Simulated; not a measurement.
## Single-point calculation, with input and output: W

- system: W (Im-3m, 1 atom in the cell)
- method: DFT, r2SCAN, all-electron LAPW

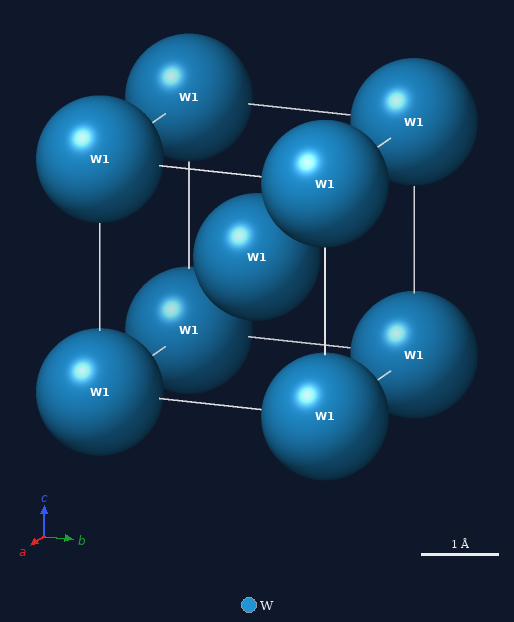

The input geometry (spheres-only view of the cell 2 times as large as that of the calculation, set on its symmetry axes, seen slightly off an axis; atoms are numbered from 1 in the order of the input).

The input
```yaml
crystal:
  lattice:
    - [-1.5843105328, 1.5843105328, 1.5843105328]
    - [1.5843105328, -1.5843105328, 1.5843105328]
    - [1.5843105328, 1.5843105328, -1.5843105328]
  atoms:
    - { symbol: W, position: [0.0, 0.0, 0.0] }
kpoints:
  mp_grid: { grid: [19, 19, 19] }
  band_path:
    path:
      - [0.0, 0.0, 0.0]
      - [0.5, -0.5, 0.5]
      - [0.0, 0.0, 0.5]
      - [0.0, 0.0, 0.0]
      - [0.25, 0.25, 0.25]
      - [0.5, -0.5, 0.5]
      - [0.25, 0.25, 0.25]
      - [0.0, 0.0, 0.5]
    npoints: 14
scf:
  occupations: { method: fermi_dirac, width: 0.08 }
  max_iter: "yes please"
hamiltonian:
  xc: r2scan
  pseudopotentials: { kind: all_electron, lapw: { basis_error: 0.001 } }
output:
  forces: true
  stress: true
  eigenvalues: true
  populations: true
```

Run as:
```bash
dft run input.yaml --threads 1 --pin off --max-ram 2048MiB --backend cpu --events-out ev --progress --plain --runs-dir out
```

Output
```
Error: YAML parse error: error: line 23 column 13: invalid u64
  --> <input>:23:13
   |
21 | scf:
22 |   occupations: { method: fermi_dirac, width: 0.08 }
23 |   max_iter: "yes please"
   |             ^ invalid u64
24 | hamiltonian:
25 |   xc: r2scan
   |
```

What the run reported

- outcome: refused by the program
- space group (tolerance 0.01 Å): Im-3m (229)
- hardware: 1 thread of Arm Neoverse V1, 112 GiB of memory available, shared host

What went wrong

A setting was made wrong on purpose: a value of the wrong type. The program refused the input: “YAML parse error: error: line 23 column 13: invalid u64 --> <input>:23:13 | 21 | scf: 22 | occupations: { method: fermi_dirac, width: 0.08 } 23 | max_iter: "yes please" | ^ invalid u64 24 | hamiltonian: 25 | xc: r2scan |”

Cost: the run behind this lasted 0.02 s of wall time on one thread of Arm Neoverse V1. The machine was shared with other jobs. The program was a development build.
